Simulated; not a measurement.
## BH4Cl: molecular dynamics (part 1 of 3)

System: BH4Cl.
Method: RKS B3LYP/def2-SVP.

It belongs to a series of runs on one base structure; here: dynamics from the highest image of the converged band.

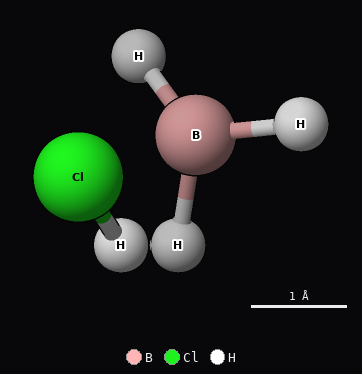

**Figure 1.** The input geometry (ball-and-stick view, seen at a tilt). Bond lengths as drawn: B–H 1.20 to 1.27 Å and Cl–H 1.49 Å.

### Key numbers

```tsv
quantity	value
outcome	finished
mean temperature over the second half	414 K
trajectory	200 steps, 100 fs
ensemble	nve
temperature in the input	100.0 K
time step	0.5 fs
potential energy (last step)	−13259.0382 eV
mean-field energy (last step)	−13259.0382 eV
largest force (length of the vector) (last step)	0.429 eV/Å
hardware	1 thread of Arm Neoverse V2, 24 GiB of memory available, shared host
wall time	3 min
peak memory	0.09 GiB
```

### Remarks

So short a trajectory is not equilibrated.

### The input
```yaml
crystal:
  periodic: [false, false, false]
  atoms:
    - { symbol: B, position_ang: [0.016374, -0.267462, 0.02439] }
    - { symbol: Cl, position_ang: [0.000126, 0.019398, 2.16125] }
    - { symbol: H, position_ang: [1.072372, 0.156215, -0.347067] }
    - { symbol: H, position_ang: [-1.059008, 0.096055, -0.355122] }
    - { symbol: H, position_ang: [0.051681, -1.535645, 0.147733] }
    - { symbol: H, position_ang: [0.036257, -1.139161, 1.225115] }
basis:
  gaussian: { orbitals: def2-SVP }
hamiltonian:
  xc: b3lyp
md:
  timestep: 0.5
  n_steps: 200
  ensemble: nve
  temperature: 100.0
  initial_velocities: maxwell_boltzmann
  seed: 6210
```

Launched with:
```bash
dft run input.yaml --threads 1 --pin off --max-ram 2048MiB --backend cpu --events-out ev --progress --plain --runs-dir out
```

### What the program printed
```
Engine: dft, aarch64-unknown-linux-gnu
Functional definition: B3LYP
  parameter a0 = 0.2
  parameter ax = 0.72
  parameter ac = 0.81
  exchange = (1 - a0 - ax)*slater_x + ax*b88_x + a0*exact_x
  correlation = (1 - ac)*vwn_rpa_c + ac*lyp_c
555 factors; integrals over basis functions are off by at most 4.5e-4 eV
mean field evaluation 1: about -13257.4380 eV, gradient 1.9e1 eV
mean field evaluation 2: about -13257.3803 eV, gradient 2.1e1 eV
mean field evaluation 4: about -13258.8842 eV, gradient 7.4e-1 eV
mean field evaluation 8: about -13258.8846 eV, gradient 2.9e-3 eV
mean field -13258.88459206 eV, -487.2550215634 hartree, gradient 2.5e-5 eV, S^2 0.000000; 0 other end points of the search recorded, 0 dependent functions left out
the calculation of the forces begins
reference -13258.88477959 eV, -487.2550284549 hartree; 13, 13 occupied and 39, 39 virtual orbitals, 555 factors
md step     0: t =     0.00 fs  T =   100.0 K  F+E_penalty+E_count = -13258.88459206 eV  E_kin = 0.051704 eV  conserved = -13258.83288806 eV  (21 SCF iters)
these checks for a lower state are left out or cut short: starts, cluster_reference, orbital_swaps, neighbouring_geometries, increment
555 factors; integrals over basis functions are off by at most 4.5e-4 eV
mean field evaluation 16: about -13258.8840 eV, gradient 9.1e-4 eV
mean field -13258.88395224 eV, -487.2549980504 hartree, gradient 6.3e-6 eV, S^2 0.000000; 0 other end points of the search recorded, 0 dependent functions left out
the calculation of the forces begins
reference -13258.88414001 eV, -487.2550049509 hartree; 13, 13 occupied and 39, 39 virtual orbitals, 555 factors
md step     1: t =     0.50 fs  T =    98.8 K  F+E_penalty+E_count = -13258.88395224 eV  E_kin = 0.051077 eV  conserved = -13258.83287498 eV  (21 SCF iters)
[... from here on the SCF iterations and repeated set-up lines of each step are left out, up to the last step ...]
md step     2: t =     1.00 fs  T =    95.5 K  F+E_penalty+E_count = -13258.88221581 eV  E_kin = 0.049370 eV  conserved = -13258.83284597 eV  (21 SCF iters)
md step     3: t =     1.50 fs  T =    90.9 K  F+E_penalty+E_count = -13258.87982962 eV  E_kin = 0.047021 eV  conserved = -13258.83280815 eV  (21 SCF iters)
md step     4: t =     2.00 fs  T =    86.3 K  F+E_penalty+E_count = -13258.87738462 eV  E_kin = 0.044615 eV  conserved = -13258.83276946 eV  (21 SCF iters)
md step     5: t =     2.50 fs  T =    82.7 K  F+E_penalty+E_count = -13258.87549001 eV  E_kin = 0.042753 eV  conserved = -13258.83273698 eV  (21 SCF iters)
md step     6: t =     3.00 fs  T =    81.1 K  F+E_penalty+E_count = -13258.87465823 eV  E_kin = 0.041942 eV  conserved = -13258.83271653 eV  (21 SCF iters)
md step     7: t =     3.50 fs  T =    82.2 K  F+E_penalty+E_count = -13258.87521553 eV  E_kin = 0.042504 eV  conserved = -13258.83271105 eV  (21 SCF iters)
md step     8: t =     4.00 fs  T =    86.1 K  F+E_penalty+E_count = -13258.87725177 eV  E_kin = 0.044531 eV  conserved = -13258.83272119 eV  (21 SCF iters)
md step     9: t =     4.50 fs  T =    92.6 K  F+E_penalty+E_count = -13258.88061089 eV  E_kin = 0.047866 eV  conserved = -13258.83274499 eV  (24 SCF iters)
md step    10: t =     5.00 fs  T =   100.9 K  F+E_penalty+E_count = -13258.88492399 eV  E_kin = 0.052146 eV  conserved = -13258.83277821 eV  (24 SCF iters)
md step    11: t =     5.50 fs  T =   110.0 K  F+E_penalty+E_count = -13258.88968036 eV  E_kin = 0.056866 eV  conserved = -13258.83281427 eV  (24 SCF iters)
md step    12: t =     6.00 fs  T =   118.9 K  F+E_penalty+E_count = -13258.89432989 eV  E_kin = 0.061484 eV  conserved = -13258.83284615 eV  (24 SCF iters)
md step    13: t =     6.50 fs  T =   126.7 K  F+E_penalty+E_count = -13258.89839822 eV  E_kin = 0.065531 eV  conserved = -13258.83286697 eV  (24 SCF iters)
md step    14: t =     7.00 fs  T =   132.9 K  F+E_penalty+E_count = -13258.90159471 eV  E_kin = 0.068723 eV  conserved = -13258.83287204 eV  (24 SCF iters)
md step    15: t =     7.50 fs  T =   137.4 K  F+E_penalty+E_count = -13258.90388477 eV  E_kin = 0.071025 eV  conserved = -13258.83286025 eV  (24 SCF iters)
md step    16: t =     8.00 fs  T =   140.5 K  F+E_penalty+E_count = -13258.90550330 eV  E_kin = 0.072668 eV  conserved = -13258.83283532 eV  (24 SCF iters)
md step    17: t =     8.50 fs  T =   143.3 K  F+E_penalty+E_count = -13258.90689662 eV  E_kin = 0.074092 eV  conserved = -13258.83280447 eV  (24 SCF iters)
md step    18: t =     9.00 fs  T =   146.7 K  F+E_penalty+E_count = -13258.90860625 eV  E_kin = 0.075830 eV  conserved = -13258.83277668 eV  (22 SCF iters)
md step    19: t =     9.50 fs  T =   151.6 K  F+E_penalty+E_count = -13258.91112749 eV  E_kin = 0.078368 eV  conserved = -13258.83275921 eV  (24 SCF iters)
md step    20: t =    10.00 fs  T =   158.7 K  F+E_penalty+E_count = -13258.91479177 eV  E_kin = 0.082036 eV  conserved = -13258.83275549 eV  (24 SCF iters)
md step    21: t =    10.50 fs  T =   168.2 K  F+E_penalty+E_count = -13258.91970998 eV  E_kin = 0.086946 eV  conserved = -13258.83276429 eV  (23 SCF iters)
md step    22: t =    11.00 fs  T =   179.9 K  F+E_penalty+E_count = -13258.92578792 eV  E_kin = 0.093007 eV  conserved = -13258.83278079 eV  (24 SCF iters)
md step    23: t =    11.50 fs  T =   193.4 K  F+E_penalty+E_count = -13258.93279409 eV  E_kin = 0.099994 eV  conserved = -13258.83279996 eV  (23 SCF iters)
md step    24: t =    12.00 fs  T =   208.1 K  F+E_penalty+E_count = -13258.94043886 eV  E_kin = 0.107621 eV  conserved = -13258.83281819 eV  (24 SCF iters)
md step    25: t =    12.50 fs  T =   223.6 K  F+E_penalty+E_count = -13258.94843402 eV  E_kin = 0.115600 eV  conserved = -13258.83283405 eV  (24 SCF iters)
md step    26: t =    13.00 fs  T =   239.2 K  F+E_penalty+E_count = -13258.95652181 eV  E_kin = 0.123674 eV  conserved = -13258.83284735 eV  (24 SCF iters)
md step    27: t =    13.50 fs  T =   254.6 K  F+E_penalty+E_count = -13258.96448477 eV  E_kin = 0.131627 eV  conserved = -13258.83285782 eV  (24 SCF iters)
md step    28: t =    14.00 fs  T =   269.4 K  F+E_penalty+E_count = -13258.97215479 eV  E_kin = 0.139290 eV  conserved = -13258.83286459 eV  (24 SCF iters)
md step    29: t =    14.50 fs  T =   283.5 K  F+E_penalty+E_count = -13258.97943028 eV  E_kin = 0.146564 eV  conserved = -13258.83286603 eV  (24 SCF iters)
md step    30: t =    15.00 fs  T =   296.8 K  F+E_penalty+E_count = -13258.98629804 eV  E_kin = 0.153437 eV  conserved = -13258.83286130 eV  (24 SCF iters)
md step    31: t =    15.50 fs  T =   309.4 K  F+E_penalty+E_count = -13258.99284437 eV  E_kin = 0.159993 eV  conserved = -13258.83285106 eV  (24 SCF iters)
md step    32: t =    16.00 fs  T =   321.8 K  F+E_penalty+E_count = -13258.99924372 eV  E_kin = 0.166406 eV  conserved = -13258.83283751 eV  (24 SCF iters)
md step    33: t =    16.50 fs  T =   334.4 K  F+E_penalty+E_count = -13259.00572246 eV  E_kin = 0.172898 eV  conserved = -13258.83282403 eV  (24 SCF iters)
md step    34: t =    17.00 fs  T =   347.5 K  F+E_penalty+E_count = -13259.01250567 eV  E_kin = 0.179692 eV  conserved = -13258.83281411 eV  (24 SCF iters)
md step    35: t =    17.50 fs  T =   361.6 K  F+E_penalty+E_count = -13259.01976229 eV  E_kin = 0.186952 eV  conserved = -13258.83281016 eV  (24 SCF iters)
md step    36: t =    18.00 fs  T =   376.7 K  F+E_penalty+E_count = -13259.02756573 eV  E_kin = 0.194752 eV  conserved = -13258.83281339 eV  (24 SCF iters)
md step    37: t =    18.50 fs  T =   392.7 K  F+E_penalty+E_count = -13259.03587891 eV  E_kin = 0.203056 eV  conserved = -13258.83282259 eV  (22 SCF iters)
md step    38: t =    19.00 fs  T =   409.5 K  F+E_penalty+E_count = -13259.04457053 eV  E_kin = 0.211735 eV  conserved = -13258.83283551 eV  (24 SCF iters)
md step    39: t =    19.50 fs  T =   426.7 K  F+E_penalty+E_count = -13259.05345253 eV  E_kin = 0.220604 eV  conserved = -13258.83284850 eV  (24 SCF iters)
md step    40: t =    20.00 fs  T =   443.8 K  F+E_penalty+E_count = -13259.06233085 eV  E_kin = 0.229472 eV  conserved = -13258.83285875 eV  (24 SCF iters)
md step    41: t =    20.50 fs  T =   460.7 K  F+E_penalty+E_count = -13259.07105057 eV  E_kin = 0.238187 eV  conserved = -13258.83286403 eV  (24 SCF iters)
md step    42: t =    21.00 fs  T =   477.1 K  F+E_penalty+E_count = -13259.07952855 eV  E_kin = 0.246665 eV  conserved = -13258.83286355 eV  (24 SCF iters)
md step    43: t =    21.50 fs  T =   493.0 K  F+E_penalty+E_count = -13259.08776808 eV  E_kin = 0.254911 eV  conserved = -13258.83285695 eV  (24 SCF iters)
md step    44: t =    22.00 fs  T =   508.7 K  F+E_penalty+E_count = -13259.09586191 eV  E_kin = 0.263017 eV  conserved = -13258.83284466 eV  (24 SCF iters)
md step    45: t =    22.50 fs  T =   524.4 K  F+E_penalty+E_count = -13259.10398342 eV  E_kin = 0.271155 eV  conserved = -13258.83282827 eV  (24 SCF iters)
md step    46: t =    23.00 fs  T =   540.7 K  F+E_penalty+E_count = -13259.11235998 eV  E_kin = 0.279548 eV  conserved = -13258.83281159 eV  (23 SCF iters)
md step    47: t =    23.50 fs  T =   557.8 K  F+E_penalty+E_count = -13259.12121448 eV  E_kin = 0.288414 eV  conserved = -13258.83280095 eV  (23 SCF iters)
md step    48: t =    24.00 fs  T =   576.1 K  F+E_penalty+E_count = -13259.13067299 eV  E_kin = 0.297869 eV  conserved = -13258.83280351 eV  (23 SCF iters)
md step    49: t =    24.50 fs  T =   595.4 K  F+E_penalty+E_count = -13259.14066476 eV  E_kin = 0.307841 eV  conserved = -13258.83282364 eV  (23 SCF iters)
md step    50: t =    25.00 fs  T =   615.1 K  F+E_penalty+E_count = -13259.15086711 eV  E_kin = 0.318008 eV  conserved = -13258.83285944 eV  (23 SCF iters)
md step    51: t =    25.50 fs  T =   634.1 K  F+E_penalty+E_count = -13259.16074314 eV  E_kin = 0.327841 eV  conserved = -13258.83290211 eV  (24 SCF iters)
md step    52: t =    26.00 fs  T =   651.3 K  F+E_penalty+E_count = -13259.16967898 eV  E_kin = 0.336740 eV  conserved = -13258.83293922 eV  (24 SCF iters)
md step    53: t =    26.50 fs  T =   665.7 K  F+E_penalty+E_count = -13259.17717144 eV  E_kin = 0.344212 eV  conserved = -13258.83295991 eV  (24 SCF iters)
md step    54: t =    27.00 fs  T =   677.0 K  F+E_penalty+E_count = -13259.18298883 eV  E_kin = 0.350030 eV  conserved = -13258.83295930 eV  (24 SCF iters)
md step    55: t =    27.50 fs  T =   685.3 K  F+E_penalty+E_count = -13259.18724140 eV  E_kin = 0.354302 eV  conserved = -13258.83293944 eV  (24 SCF iters)
md step    56: t =    28.00 fs  T =   691.3 K  F+E_penalty+E_count = -13259.19034368 eV  E_kin = 0.357436 eV  conserved = -13258.83290774 eV  (21 SCF iters)
md step    57: t =    28.50 fs  T =   696.3 K  F+E_penalty+E_count = -13259.19289382 eV  E_kin = 0.360020 eV  conserved = -13258.83287377 eV  (24 SCF iters)
md step    58: t =    29.00 fs  T =   701.4 K  F+E_penalty+E_count = -13259.19551626 eV  E_kin = 0.362670 eV  conserved = -13258.83284665 eV  (24 SCF iters)
md step    59: t =    29.50 fs  T =   707.6 K  F+E_penalty+E_count = -13259.19871128 eV  E_kin = 0.365878 eV  conserved = -13258.83283321 eV  (24 SCF iters)
md step    60: t =    30.00 fs  T =   715.4 K  F+E_penalty+E_count = -13259.20274139 eV  E_kin = 0.369904 eV  conserved = -13258.83283697 eV  (24 SCF iters)
md step    61: t =    30.50 fs  T =   724.7 K  F+E_penalty+E_count = -13259.20757254 eV  E_kin = 0.374715 eV  conserved = -13258.83285758 eV  (24 SCF iters)
md step    62: t =    31.00 fs  T =   734.9 K  F+E_penalty+E_count = -13259.21287905 eV  E_kin = 0.379988 eV  conserved = -13258.83289067 eV  (23 SCF iters)
md step    63: t =    31.50 fs  T =   745.0 K  F+E_penalty+E_count = -13259.21811295 eV  E_kin = 0.385184 eV  conserved = -13258.83292847 eV  (24 SCF iters)
md step    64: t =    32.00 fs  T =   753.6 K  F+E_penalty+E_count = -13259.22262748 eV  E_kin = 0.389666 eV  conserved = -13258.83296127 eV  (24 SCF iters)
md step    65: t =    32.50 fs  T =   759.8 K  F+E_penalty+E_count = -13259.22583214 eV  E_kin = 0.392853 eV  conserved = -13258.83297933 eV  (24 SCF iters)
md step    66: t =    33.00 fs  T =   762.7 K  F+E_penalty+E_count = -13259.22734671 eV  E_kin = 0.394371 eV  conserved = -13258.83297579 eV  (24 SCF iters)
md step    67: t =    33.50 fs  T =   762.3 K  F+E_penalty+E_count = -13259.22711305 eV  E_kin = 0.394164 eV  conserved = -13258.83294892 eV  (24 SCF iters)
md step    68: t =    34.00 fs  T =   759.2 K  F+E_penalty+E_count = -13259.22542655 eV  E_kin = 0.392523 eV  conserved = -13258.83290393 eV  (24 SCF iters)
md step    69: t =    34.50 fs  T =   754.3 K  F+E_penalty+E_count = -13259.22286104 eV  E_kin = 0.390008 eV  conserved = -13258.83285283 eV  (24 SCF iters)
md step    70: t =    35.00 fs  T =   749.0 K  F+E_penalty+E_count = -13259.22009136 eV  E_kin = 0.387280 eV  conserved = -13258.83281149 eV  (24 SCF iters)
md step    71: t =    35.50 fs  T =   744.4 K  F+E_penalty+E_count = -13259.21766029 eV  E_kin = 0.384866 eV  conserved = -13258.83279402 eV  (24 SCF iters)
md step    72: t =    36.00 fs  T =   740.7 K  F+E_penalty+E_count = -13259.21577314 eV  E_kin = 0.382966 eV  conserved = -13258.83280670 eV  (23 SCF iters)
md step    73: t =    36.50 fs  T =   737.6 K  F+E_penalty+E_count = -13259.21420994 eV  E_kin = 0.381365 eV  conserved = -13258.83284459 eV  (23 SCF iters)
md step    74: t =    37.00 fs  T =   734.0 K  F+E_penalty+E_count = -13259.21240362 eV  E_kin = 0.379511 eV  conserved = -13258.83289292 eV  (21 SCF iters)
md step    75: t =    37.50 fs  T =   728.6 K  F+E_penalty+E_count = -13259.20966124 eV  E_kin = 0.376728 eV  conserved = -13258.83293320 eV  (24 SCF iters)
md step    76: t =    38.00 fs  T =   720.4 K  F+E_penalty+E_count = -13259.20543802 eV  E_kin = 0.372487 eV  conserved = -13258.83295096 eV  (24 SCF iters)
md step    77: t =    38.50 fs  T =   709.1 K  F+E_penalty+E_count = -13259.19955181 eV  E_kin = 0.366611 eV  conserved = -13258.83294046 eV  (24 SCF iters)
md step    78: t =    39.00 fs  T =   695.0 K  F+E_penalty+E_count = -13259.19226229 eV  E_kin = 0.359356 eV  conserved = -13258.83290613 eV  (24 SCF iters)
md step    79: t =    39.50 fs  T =   679.5 K  F+E_penalty+E_count = -13259.18419895 eV  E_kin = 0.351340 eV  conserved = -13258.83285886 eV  (25 SCF iters)
md step    80: t =    40.00 fs  T =   664.1 K  F+E_penalty+E_count = -13259.17618523 eV  E_kin = 0.343373 eV  conserved = -13258.83281205 eV  (25 SCF iters)
md step    81: t =    40.50 fs  T =   650.3 K  F+E_penalty+E_count = -13259.16902597 eV  E_kin = 0.336249 eV  conserved = -13258.83277655 eV  (25 SCF iters)
md step    82: t =    41.00 fs  T =   639.3 K  F+E_penalty+E_count = -13259.16332562 eV  E_kin = 0.330565 eV  conserved = -13258.83276026 eV  (25 SCF iters)
md step    83: t =    41.50 fs  T =   631.7 K  F+E_penalty+E_count = -13259.15936698 eV  E_kin = 0.326601 eV  conserved = -13258.83276578 eV  (25 SCF iters)
md step    84: t =    42.00 fs  T =   627.2 K  F+E_penalty+E_count = -13259.15706675 eV  E_kin = 0.324275 eV  conserved = -13258.83279153 eV  (25 SCF iters)
md step    85: t =    42.50 fs  T =   625.0 K  F+E_penalty+E_count = -13259.15599887 eV  E_kin = 0.323166 eV  conserved = -13258.83283248 eV  (25 SCF iters)
md step    86: t =    43.00 fs  T =   623.9 K  F+E_penalty+E_count = -13259.15547674 eV  E_kin = 0.322596 eV  conserved = -13258.83288066 eV  (25 SCF iters)
md step    87: t =    43.50 fs  T =   622.3 K  F+E_penalty+E_count = -13259.15468525 eV  E_kin = 0.321760 eV  conserved = -13258.83292565 eV  (25 SCF iters)
md step    88: t =    44.00 fs  T =   618.7 K  F+E_penalty+E_count = -13259.15285184 eV  E_kin = 0.319896 eV  conserved = -13258.83295585 eV  (25 SCF iters)
md step    89: t =    44.50 fs  T =   612.1 K  F+E_penalty+E_count = -13259.14943401 eV  E_kin = 0.316473 eV  conserved = -13258.83296078 eV  (25 SCF iters)
md step    90: t =    45.00 fs  T =   602.2 K  F+E_penalty+E_count = -13259.14428407 eV  E_kin = 0.311349 eV  conserved = -13258.83293521 eV  (25 SCF iters)
md step    91: t =    45.50 fs  T =   589.6 K  F+E_penalty+E_count = -13259.13773340 eV  E_kin = 0.304851 eV  conserved = -13258.83288201 eV  (22 SCF iters)
md step    92: t =    46.00 fs  T =   575.8 K  F+E_penalty+E_count = -13259.13054484 eV  E_kin = 0.297731 eV  conserved = -13258.83281431 eV  (25 SCF iters)
md step    93: t =    46.50 fs  T =   562.7 K  F+E_penalty+E_count = -13259.12370974 eV  E_kin = 0.290957 eV  conserved = -13258.83275294 eV  (25 SCF iters)
md step    94: t =    47.00 fs  T =   552.0 K  F+E_penalty+E_count = -13259.11813013 eV  E_kin = 0.285411 eV  conserved = -13258.83271947 eV  (25 SCF iters)
md step    95: t =    47.50 fs  T =   544.6 K  F+E_penalty+E_count = -13259.11429237 eV  E_kin = 0.281565 eV  conserved = -13258.83272717 eV  (25 SCF iters)
md step    96: t =    48.00 fs  T =   540.2 K  F+E_penalty+E_count = -13259.11206826 eV  E_kin = 0.279294 eV  conserved = -13258.83277428 eV  (25 SCF iters)
md step    97: t =    48.50 fs  T =   537.5 K  F+E_penalty+E_count = -13259.11074330 eV  E_kin = 0.277899 eV  conserved = -13258.83284387 eV  (25 SCF iters)
md step    98: t =    49.00 fs  T =   534.5 K  F+E_penalty+E_count = -13259.10927454 eV  E_kin = 0.276364 eV  conserved = -13258.83291018 eV  (25 SCF iters)
md step    99: t =    49.50 fs  T =   529.4 K  F+E_penalty+E_count = -13259.10667823 eV  E_kin = 0.273729 eV  conserved = -13258.83294967 eV  (25 SCF iters)
md step   100: t =    50.00 fs  T =   521.1 K  F+E_penalty+E_count = -13259.10238850 eV  E_kin = 0.269439 eV  conserved = -13258.83294945 eV  (25 SCF iters)
md step   101: t =    50.50 fs  T =   509.7 K  F+E_penalty+E_count = -13259.09645428 eV  E_kin = 0.263543 eV  conserved = -13258.83291092 eV  (25 SCF iters)
md step   102: t =    51.00 fs  T =   496.4 K  F+E_penalty+E_count = -13259.08951634 eV  E_kin = 0.256668 eV  conserved = -13258.83284792 eV  (25 SCF iters)
md step   103: t =    51.50 fs  T =   483.2 K  F+E_penalty+E_count = -13259.08259407 eV  E_kin = 0.249814 eV  conserved = -13258.83278046 eV  (25 SCF iters)
md step   104: t =    52.00 fs  T =   472.0 K  F+E_penalty+E_count = -13259.07677317 eV  E_kin = 0.244045 eV  conserved = -13258.83272808 eV  (20 SCF iters)
md step   105: t =    52.50 fs  T =   464.6 K  F+E_penalty+E_count = -13259.07289975 eV  E_kin = 0.240196 eV  conserved = -13258.83270413 eV  (20 SCF iters)
md step   106: t =    53.00 fs  T =   461.6 K  F+E_penalty+E_count = -13259.07136649 eV  E_kin = 0.238653 eV  conserved = -13258.83271344 eV  (20 SCF iters)
```
